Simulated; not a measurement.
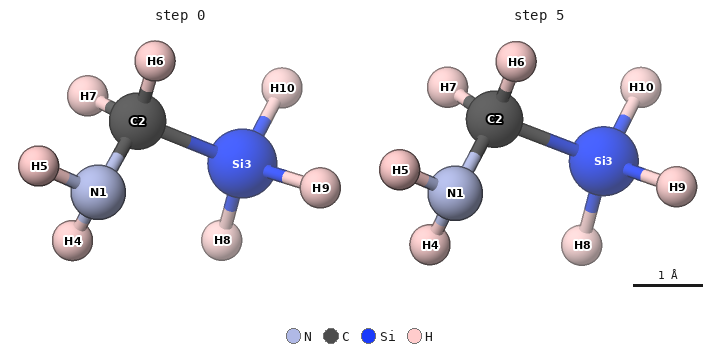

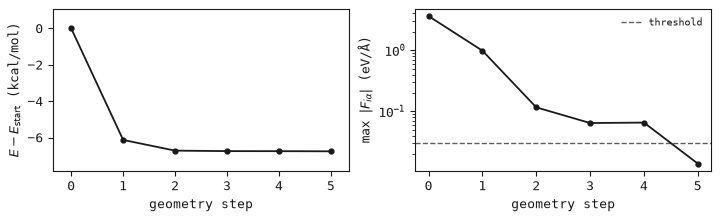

First and last geometry of a relaxation of CH7NSi (coarse preliminary run), with the history of the run. A ball-and-stick model, seen at a tilt.

The start comes from a force field.

These are results of RKS PBE-D4/def2-SVP, not measurements.

Input
```yaml
crystal:
  periodic: [false, false, false]
  atoms:
    - {symbol: N, position_ang: [-1.291200, 0.511400, -0.506500]}
    - {symbol: C, position_ang: [0.115000, 0.559800, -0.356200]}
    - {symbol: Si, position_ang: [0.679100, -0.756500, 0.815900]}
    - {symbol: H, position_ang: [-1.561900, -0.295300, -0.981700]}
    - {symbol: H, position_ang: [-1.610100, 1.305900, -1.163700]}
    - {symbol: H, position_ang: [0.425800, 1.560700, 0.016600]}
    - {symbol: H, position_ang: [0.614900, 0.424000, -1.330500]}
    - {symbol: H, position_ang: [0.331200, -2.085000, 0.339100]}
    - {symbol: H, position_ang: [0.181000, -0.534600, 2.244200]}
    - {symbol: H, position_ang: [2.199200, -0.741400, 0.925700]}
basis:
  gaussian: {orbitals: def2-SVP}
hamiltonian: {xc: pbe, dispersion: d4}
relax: {f_tol: 0.03, max_steps: 200}
```

Run as
```bash
dft run in.yaml --threads 2 --pin off --events-out ev --progress --plain --max-ram 4352MiB
```

> Did the run converge, and what did it change?

It converged. The atom that moves furthest after the best rigid fit is H7 (0.13 Å). Largest moves by element: H 0.13 Å, Si 0.05 Å, C 0.04 Å, N 0.04 Å. Some distances before and after: C2–Si3 1.851 → 1.906 Å, Si3–H8 1.454 → 1.508 Å, N1–H4 0.975 → 1.028 Å, N1–H5 1.079 → 1.028 Å. Bond angles that change, for instance: N1–C2–H7 110.6° → 116.4°, H9–Si3–H10 104.8° → 109.3°, Si3–C2–H6 110.0° → 106.2°. Over 5 geometry steps the energy falls by 6.76 kcal/mol. The largest force component goes from 3.6 to 0.014 eV/Å. The run took 6.5 s on 2 threads of Arm Neoverse V2, with other jobs on the host.

```json
{"step": "0", "E − E(0), kcal/mol": "0.00", "largest force component, eV/Å": "3.6031"}
{"step": "1", "E − E(0), kcal/mol": "-6.13", "largest force component, eV/Å": "0.9806"}
{"step": "2", "E − E(0), kcal/mol": "-6.72", "largest force component, eV/Å": "0.1163"}
{"step": "3", "E − E(0), kcal/mol": "-6.75", "largest force component, eV/Å": "0.0645"}
{"step": "4", "E − E(0), kcal/mol": "-6.75", "largest force component, eV/Å": "0.0656"}
{"step": "5", "E − E(0), kcal/mol": "-6.76", "largest force component, eV/Å": "0.0140"}
```
